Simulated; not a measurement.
## Geometry relaxation, with input and output: YSb

YSb (Fm-3m, 2 atoms in the cell), computed with DFT, PBE, PAW with the program's default frozen-core files, scalar-relativistic, no spin polarisation.

The structure was built on a prototype by a generator; it need not be a known phase. It belongs to a series of runs on one base structure; here: cell relaxed at zero pressure.

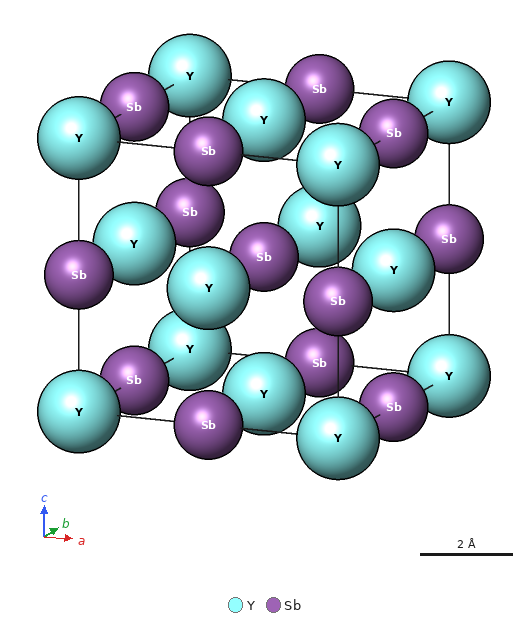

**Figure 1.** The input geometry (spheres-only view of the cell 4 times as large as that of the calculation, set on its symmetry axes, seen slightly off an axis). An atom can appear more than once, as a periodic image.

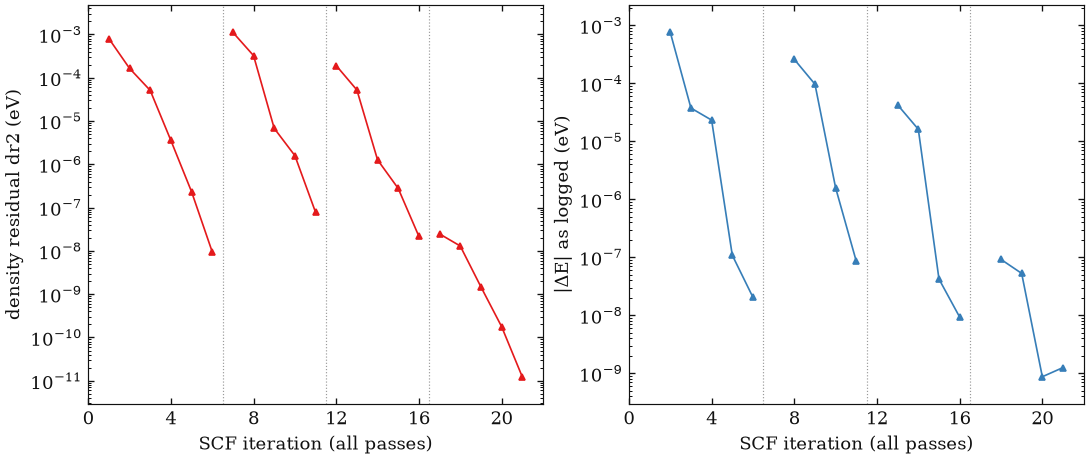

**Figure 2.** Convergence of the self-consistent field: density residual dr2 and size of the energy change against the SCF iteration. The dotted lines part the SCF passes of the relaxation: geometry steps, rejected trials and re-solves on a re-selected basis. The passes take 6, 5, 5 and 5 iterations.

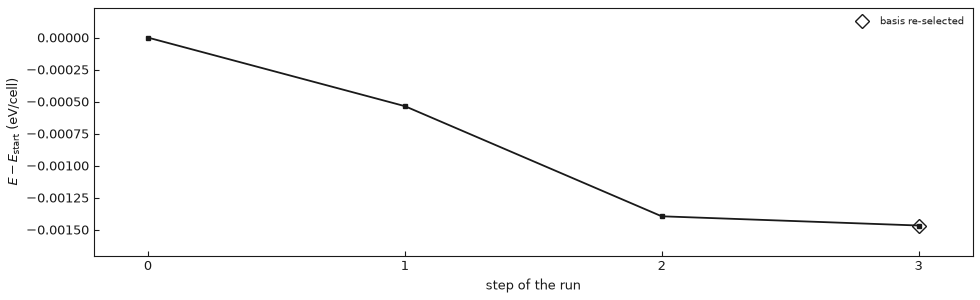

**Figure 3.** Progress of the relaxation, step by step (the first geometry is step 0 here and step 1 in the log). The atoms keep their places relative to the cell (all moves are under 0.005 Å). Cell: a = b = c 6.180 → 6.204 Å (+0.4 %). Volume +1.2 %. Among the contacts that change: Y1–Sb2 3.090 → 3.102 Å. The space group stays Fm-3m (No. 225). The energy falls by 1.4 meV per cell of the calculation in 2 geometry steps. All forces vanish by symmetry, so only the cell relaxes. Pressure: 0.70 GPa at the start and −0.01 GPa at the end. A last SCF at the same geometry on a re-selected plane-wave basis shifts the energy by −0.1 meV per cell of the calculation. (Atoms are counted from 1 in the order of the input.)

The input that produced these results follows, with the program's output.

Input file
```yaml
crystal:
  lattice:
    - [0.0, 3.0902186427, 3.0902186427]
    - [3.0902186427, 0.0, 3.0902186427]
    - [3.0902186427, 3.0902186427, 0.0]
  atoms:
    - { symbol: "Y", position: [0.0, 0.0, 0.0] }
    - { symbol: Sb, position: [0.5, 0.5, 0.5] }
kpoints:
  mp_grid: { grid: [11, 11, 11] }
scf:
  occupations: { method: fermi_dirac, width: 0.05 }
hamiltonian:
  xc: pbe
  pseudopotentials: { kind: paw }
output:
  forces: true
  stress: true
relax:
  f_tol: 0.005
  max_steps: 40
  cell: {}
```

Launched with:
```bash
dft run input.yaml --threads 1 --pin off --max-ram 3584MiB --backend cpu --events-out ev --progress --plain --runs-dir out
```

Output
```
Engine: dft, aarch64-unknown-linux-gnu
Pseudopotentials: kind: paw
Pseudopotential: Y, paw, valence charge 11, recommended cutoff 420 eV (normal), Y.paw
Pseudopotential: Sb, paw, valence charge 15, recommended cutoff 420 eV (normal), Sb.paw
Functional definition: PBE
  parameter kappa = 0.804
  parameter beta = 0.06672455060314922
  exchange = pbe_x(kappa = kappa, mu = beta*pi^2/3)
  correlation = pbe_c(beta = beta)
Crystal: 2 atoms, lattice volume = 59.020 Å³
Basis set: ecut = 420 eV, 1139 PW (Γ), exchange–correlation on 60×60×60 points (8 copies of the dense FFT grid, shifted against one another)
Bands: 17, of which v1, the nominal top of the filled ones, is band 13 counted from 1 (12 counted from 0)
Symmetry: 48 space group operations
Space group: Fm-3m (ITA 225), of the structure as read, at distance tolerance 3.9e-5 Å
k-points: 56 of 1331
Non-local potential: Y, projectors of the file, l = 0: 3, l = 1: 2, l = 2: 2, l = 3: 1
Non-local potential: Sb, projectors of the file, l = 0: 2, l = 1: 2, l = 2: 2, l = 3: 2
PAW form: soft (Blöchl's): semilocal exchange-correlation on the pseudo side does not see the compensation charge
PAW one-centre angular grid: Y, 590 points (default); XC on 64 Gauss nodes
PAW one-centre angular grid: Sb, 590 points (default); XC on 64 Gauss nodes
Initial density: superposition of atomic densities (neutral atoms: chi_scale 0, normalization atom), corrected by the library's trained network
Initial wavefunctions: pseudopotential atomic-orbital guess
Functional: x = pbe(κ = 0.804, μ = 0.2195149727645171), c = pbe(β = 0.06672455060314922)
SCF iter   1: F=—  HF=-10335.520330 eV  |F-HF|=—  |Δ(HF+E_count)|=         —  Δρ=1.09e-3  dr2=8.04e-4  ethr=1.77e-3  ⟨swp⟩=6.0  Hψ=4804  notcnv=0
preconditioner: auto → Kerker (q_TF=auto, 2.380 Å⁻¹)  [metal: Δε(μ)=0.043 eV  Ē_g=6.436 eV  σ=0.050 eV  W_gap=0.21  n_scr=14 (ndim 8)  ℏωp=13.7 eV  f_vac=0.000  D(μ)=0.38/eV (n_scr^D=0)]
SCF iter   2: F=—  HF=-10335.519570 eV  |F-HF|=—  |Δ(HF+E_count)|=   7.60e-4  Δρ=5.54e-4  dr2=1.65e-4  ethr=3.09e-6  ⟨swp⟩=2.4  Hψ=2217  notcnv=0
SCF iter   3: F=—  HF=-10335.519607 eV  |F-HF|=—  |Δ(HF+E_count)|=   3.76e-5  Δρ=2.90e-4  dr2=5.11e-5  ethr=6.33e-7  ⟨swp⟩=2.8  Hψ=1677  notcnv=0
SCF iter   4: F=—  HF=-10335.519631 eV  |F-HF|=—  |Δ(HF+E_count)|=   2.33e-5  Δρ=7.17e-5  dr2=3.57e-6  ethr=1.97e-7  ⟨swp⟩=2.0  Hψ=1313  notcnv=0
SCF iter   5: F=—  HF=-10335.519630 eV  |F-HF|=—  |Δ(HF+E_count)|=   1.09e-7  Δρ=1.77e-5  dr2=2.34e-7  ethr=1.37e-8  ⟨swp⟩=2.9  Hψ=1664  notcnv=0
SCF iter   6: F=-10335.519630 eV  HF=-10335.519630 eV  |F-HF|=5.09e-9  |Δ(HF+E_count)|=   2.05e-8  Δρ=4.15e-6  dr2=9.55e-9  ethr=3.85e-10  ⟨swp⟩=5.0  Hψ=3063  notcnv=0
SCF 1 converged in 6 iterations: F = -10335.519630 eV  dr2 = 9.55e-9
  greatest PAW one-centre occupation: 0.995 electrons in one spin orbital (limit 2), on the Sb atom at site 1 (counted from 0), in its partial waves of l = 2
relax step   1: F+E_penalty+E_count = -10335.51963046 eV  Δ(F+E_penalty+E_count) = +0.000e0 eV  max|allowed force component| = 3.267e-29 eV/Å  Δτ_max = 0.0000 Å  P = +0.700 GPa  Ω = 59.020 Å³  (6 SCF iters, dr2 threshold 1.00e-7 eV, accepted)
Crystal: 2 atoms, lattice volume = 60.209 Å³
Basis set: ecut = 420 eV, 1243 PW (Γ), exchange–correlation on 60×60×60 points (8 copies of the dense FFT grid, shifted against one another)
Initial density: handed on by an earlier stage of this run
Initial wavefunctions: those handed on with the density
iter 1 solved again at ethr=4.12e-6 eV; its pass at ethr=3.10e-3 eV (dr2=1.07e-3 eV) is discarded
SCF iter   1: F=—  HF=-10335.520520 eV  |F-HF|=—  |Δ(HF+E_count)|=         —  Δρ=8.58e-4  dr2=1.12e-3  ethr=4.12e-6  ⟨swp⟩=1.0  Hψ=6015  notcnv=0
preconditioner: auto → Kerker (q_TF=auto, 2.372 Å⁻¹)  [metal: Δε(μ)=0.045 eV  Ē_g=6.364 eV  σ=0.050 eV  W_gap=0.21  n_scr=14 (ndim 8)  ℏωp=13.5 eV  f_vac=0.000  D(μ)=0.39/eV (n_scr^D=0)]
SCF iter   2: F=—  HF=-10335.520260 eV  |F-HF|=—  |Δ(HF+E_count)|=   2.60e-4  Δρ=4.76e-4  dr2=3.25e-4  ethr=4.12e-6  ⟨swp⟩=1.9  Hψ=1021  notcnv=0
SCF iter   3: F=—  HF=-10335.520163 eV  |F-HF|=—  |Δ(HF+E_count)|=   9.69e-5  Δρ=9.26e-5  dr2=6.79e-6  ethr=1.25e-6  ⟨swp⟩=2.0  Hψ=1168  notcnv=0
SCF iter   4: F=—  HF=-10335.520165 eV  |F-HF|=—  |Δ(HF+E_count)|=   1.58e-6  Δρ=3.84e-5  dr2=1.59e-6  ethr=2.61e-8  ⟨swp⟩=2.3  Hψ=1561  notcnv=0
SCF iter   5: F=-10335.520165 eV  HF=-10335.520165 eV  |F-HF|=1.19e-9  |Δ(HF+E_count)|=   8.55e-8  Δρ=8.90e-6  dr2=7.82e-8  ethr=7.69e-10  ⟨swp⟩=3.1  Hψ=3508  notcnv=0
SCF 2 converged in 5 iterations: F = -10335.520165 eV  dr2 = 7.82e-8
relax step   2: F+E_penalty+E_count = -10335.52016498 eV  Δ(F+E_penalty+E_count) = -5.345e-4 eV  max|allowed force component| = 2.413e-29 eV/Å  Δτ_max = 0.0000 Å  P = -0.502 GPa  Ω = 60.209 Å³  energy of the carried Pulay correction = -1.273e-4 eV  (5 SCF iters, dr2 threshold 2.00e-7 eV, accepted)
Crystal: 2 atoms, lattice volume = 59.707 Å³
Basis set: ecut = 420 eV, 1211 PW (Γ), exchange–correlation on 60×60×60 points (8 copies of the dense FFT grid, shifted against one another)
iter 1 solved again at ethr=4.23e-7 eV; its pass at ethr=3.10e-3 eV (dr2=1.10e-4 eV) is discarded
SCF iter   1: F=—  HF=-10335.521084 eV  |F-HF|=—  |Δ(HF+E_count)|=         —  Δρ=3.57e-4  dr2=1.91e-4  ethr=4.23e-7  ⟨swp⟩=2.2  Hψ=5971  notcnv=0
eigensolver tolerance schedule calibrated: the retry pair's looser diagonalisation under-reported the residual by θ = 0.43 (0.11/decade); ethr = c·dr2/N_el runs at the constant in force after the calibration composes with the one it found (an armed cap, an earlier calibration), c = 8.2e-2
preconditioner: auto → Kerker (q_TF=auto, 2.375 Å⁻¹)  [metal: Δε(μ)=0.046 eV  Ē_g=6.370 eV  σ=0.050 eV  W_gap=0.22  n_scr=14 (ndim 8)  ℏωp=13.6 eV  f_vac=0.000  D(μ)=0.38/eV (n_scr^D=0)]
SCF iter   2: F=—  HF=-10335.521041 eV  |F-HF|=—  |Δ(HF+E_count)|=   4.26e-5  Δρ=1.93e-4  dr2=5.22e-5  ethr=4.23e-7  ⟨swp⟩=2.0  Hψ=1152  notcnv=0
SCF iter   3: F=—  HF=-10335.521025 eV  |F-HF|=—  |Δ(HF+E_count)|=   1.62e-5  Δρ=4.03e-5  dr2=1.27e-6  ethr=1.65e-7  ⟨swp⟩=2.0  Hψ=1169  notcnv=0
SCF iter   4: F=—  HF=-10335.521025 eV  |F-HF|=—  |Δ(HF+E_count)|=   4.23e-8  Δρ=1.63e-5  dr2=2.77e-7  ethr=6.33e-10  ⟨swp⟩=5.0  Hψ=3453  notcnv=0
SCF iter   5: F=-10335.521025 eV  HF=-10335.521025 eV  |F-HF|=1.44e-10  |Δ(HF+E_count)|=   9.36e-9  Δρ=4.44e-6  dr2=2.17e-8  ethr=6.33e-10  ⟨swp⟩=4.0  Hψ=2856  notcnv=0
SCF 3 converged in 5 iterations: F = -10335.521025 eV  dr2 = 2.17e-8
relax step   3: F+E_penalty+E_count = -10335.52102470 eV  Δ(F+E_penalty+E_count) = -8.597e-4 eV  max|allowed force component| = 3.247e-29 eV/Å  Δτ_max = 0.0000 Å  P = -0.009 GPa  Ω = 59.707 Å³  energy of the carried Pulay correction = -7.390e-5 eV  (5 SCF iters, dr2 threshold 2.00e-7 eV, accepted)
Initial wavefunctions: pseudopotential atomic-orbital guess (no wavefunctions were taken with the density)
iter 1 solved again at ethr=3.02e-7 eV; its pass at ethr=3.10e-3 eV (dr2=7.86e-5 eV) is discarded
SCF iter   1: F=—  HF=-10335.521096 eV  |F-HF|=—  |Δ(HF+E_count)|=         —  Δρ=1.06e-5  dr2=2.47e-8  ethr=3.02e-7  ⟨swp⟩=3.1  Hψ=7316  notcnv=0
eigensolver tolerance schedule: the retry pair's looser diagonalisation over-reported the residual by 3174.75 of it (diagonalisation noise at 0.45 of the residual, at the tolerance the schedule requests for it); recorded, not acted on — ethr = c·dr2/N_el stays at c = 1.0e-1
preconditioner: auto → Kerker (q_TF=auto, 2.375 Å⁻¹)  [metal: Δε(μ)=0.048 eV  Ē_g=6.378 eV  σ=0.050 eV  W_gap=0.23  n_scr=14 (ndim 8)  ℏωp=13.6 eV  f_vac=0.000  D(μ)=0.38/eV (n_scr^D=0)]
SCF iter   2: F=—  HF=-10335.521097 eV  |F-HF|=—  |Δ(HF+E_count)|=   9.23e-8  Δρ=5.78e-6  dr2=1.30e-8  ethr=9.52e-11  ⟨swp⟩=2.9  Hψ=1921  notcnv=0
SCF iter   3: F=—  HF=-10335.521097 eV  |F-HF|=—  |Δ(HF+E_count)|=   5.30e-8  Δρ=1.47e-6  dr2=1.48e-9  ethr=4.99e-11  ⟨swp⟩=2.0  Hψ=1188  notcnv=0
SCF iter   4: F=—  HF=-10335.521097 eV  |F-HF|=—  |Δ(HF+E_count)|=  8.75e-10  Δρ=8.83e-7  dr2=1.79e-10  ethr=5.70e-12  ⟨swp⟩=2.7  Hψ=1561  notcnv=0
SCF iter   5: F=-10335.521097 eV  HF=-10335.521097 eV  |F-HF|=1.82e-11  |Δ(HF+E_count)|=   1.26e-9  Δρ=2.06e-7  dr2=1.24e-11  ethr=1.00e-12  ⟨swp⟩=5.0  Hψ=4176  notcnv=0
SCF 4 converged in 5 iterations: F = -10335.521097 eV  dr2 = 1.24e-11
relax step   4: F+E_penalty+E_count = -10335.52109663 eV  Δ(F+E_penalty+E_count) = -7.193e-5 eV  max|allowed force component| = 1.762e-29 eV/Å  Δτ_max = 0.0000 Å  P = -0.010 GPa  Ω = 59.707 Å³  stress off target by 9.78e-3 GPa  SCF on the basis re-selected at this cell (its energy is not comparable with the rows above)  (5 SCF iters)
basis re-selected at this cell: Δ(F+E_penalty+E_count) = -7.193e-5 eV, ΔP = -0.001 GPa vs the last step (what re-selecting the basis moved, of the pressure what is left beyond the Pulay correction that the steps carried, after the strain that the cell walked since its last selection, with what the two solves' SCF thresholds leave and, on support functions, any second-order correction that the steps lacked; it is no measure of the basis error at this ecutwfc). This SCF's stress stands 9.78e-3 GPa from its target on what of the cell is left free (relax.cell.stress_tol is 5.00e-2 GPa) and its largest allowed force component is 1.76e-29 eV/Å (relax.f_tol is 5.00e-3 eV/Å): within both
SCF converged after 5 iterations
Free energy (F): -10335.521097 eV
Harris-Foulkes:  -10335.521097 eV  (|F-HF|=1.82e-11)
Internal energy: -10335.518144 eV  (E = F + TS)
E sigma→0 (E₀):  -10335.519620 eV
Entropy (-TS):   -0.002952 eV (-1.476 meV/atom)
Fermi energy:    10.006246 eV
--- Per-component energies (eV) ---
  E_band       = -274.053713
  E_kinetic    = 512.968541
  E_local      = -2223.901948  (includes V_loc(G=0)·N_el)
  E_nonlocal   = 412.980407
  E_hartree    = 935.664698
  E_xc         = -312.619628
  E_vxc        = -296.573162  (∫ρ·V_xc dr)
  E_paw        = -7402.405494  (= ΣΔE_a)
  E_vpaw       = -550.857023  (= ΣTr[D̂ρ^β])
  E_aug_tail   = 0.000001  (compensation charges beyond the density's cutoff)
  E_ewald      = -2258.204722
  E_smearing   = -0.002952  (= −TS)
  E_closure    = 0.000000  (closes the sum)
  Σ components = -10335.521097   (vs F -10335.521097, Δ=0.00e0)
--- Forces (eV/Å), atoms counted from 1 ---
  atom   1  Y     -0.00000000     0.00000000    -0.00000000
  atom   2  Sb     0.00000000    -0.00000000    -0.00000000
  max |Σ_I F_I| component: 3.22e-29 eV/Å
--- Stress (GPa, compression-positive) ---
       -0.009776      -0.000000      -0.000000
       -0.000000      -0.009776      -0.000000
       -0.000000      -0.000000      -0.009776
  P = ⅓ Tr σ = -0.0098 GPa (-0.098 kbar)
--- Relaxed structure (3 steps of the walk, 3 accepted, 1 SCFs on fresh bases) ---
  F+E_penalty+E_count = -10335.52109663 eV   max|allowed force component| = 1.762e-29 eV/Å   (the final SCF, on the basis selected at the relaxed cell)
  cell:  # Å, volume = 59.7072 Å³
    - [2.292917414803015e-34, 3.102169757322184, 3.102169757322184]
    - [3.102169757322184, -6.496599341941876e-34, 3.102169757322184]
    - [3.102169757322184, 3.102169757322184, -5.987062138652318e-34]
  atoms:
    - { symbol: Y, position: [-1.623005729781822e-36, 1.866456589250571e-36, 4.3009651839734914e-36] }
    - { symbol: Sb, position: [0.5, 0.5, 0.5] }
```

Trajectory as extended XYZ (Å, eV, eV/Å), 4 frames, from step=1 to step=4
```
2
Lattice="0.0000 3.0902 3.0902 3.0902 0.0000 3.0902 3.0902 3.0902 0.0000" Properties=species:S:1:pos:R:3:forces:R:3 step=1 energy=-10335.51963 pressure_GPa=0.70
Y     0.0000    0.0000    0.0000    0.0000   0.0000   0.0000
Sb    3.0902    3.0902    3.0902    0.0000   0.0000   0.0000
2
Lattice="0.0000 3.1108 3.1108 3.1108 0.0000 3.1108 3.1108 3.1108 0.0000" Properties=species:S:1:pos:R:3:forces:R:3 step=2 energy=-10335.52016 pressure_GPa=-0.50
Y     0.0000    0.0000    0.0000    0.0000   0.0000   0.0000
Sb    3.1108    3.1108    3.1108    0.0000   0.0000   0.0000
2
Lattice="0.0000 3.1022 3.1022 3.1022 0.0000 3.1022 3.1022 3.1022 0.0000" Properties=species:S:1:pos:R:3:forces:R:3 step=3 energy=-10335.52103 pressure_GPa=-0.01
Y     0.0000    0.0000    0.0000    0.0000   0.0000   0.0000
Sb    3.1022    3.1022    3.1022    0.0000   0.0000   0.0000
2
Lattice="0.0000 3.1022 3.1022 3.1022 0.0000 3.1022 3.1022 3.1022 0.0000" Properties=species:S:1:pos:R:3:forces:R:3 step=4 energy=-10335.52110 pressure_GPa=-0.01
Y     0.0000    0.0000    0.0000    0.0000   0.0000   0.0000
Sb    3.1022    3.1022    3.1022    0.0000   0.0000   0.0000
```

Results in brief

```tsv
quantity	value
outcome	converged
space group (tolerance 0.01 Å)	Fm-3m (225)
electrons treated	26
free energy	−10335.5211 eV
Fermi energy	10.006 eV
pressure	−0.01 GPa
final volume	59.71 Å³
largest force (length of the vector) at the end	under 0.001 eV/Å
final cell	a = 4.387 Å, b = 4.387 Å, c = 4.387 Å, α = 60.00°, β = 60.00°, γ = 60.00°
hardware	1 thread of Arm Neoverse V2, 112 GiB of memory available, shared host
wall time	9.3 s
peak memory	0.36 GiB
```
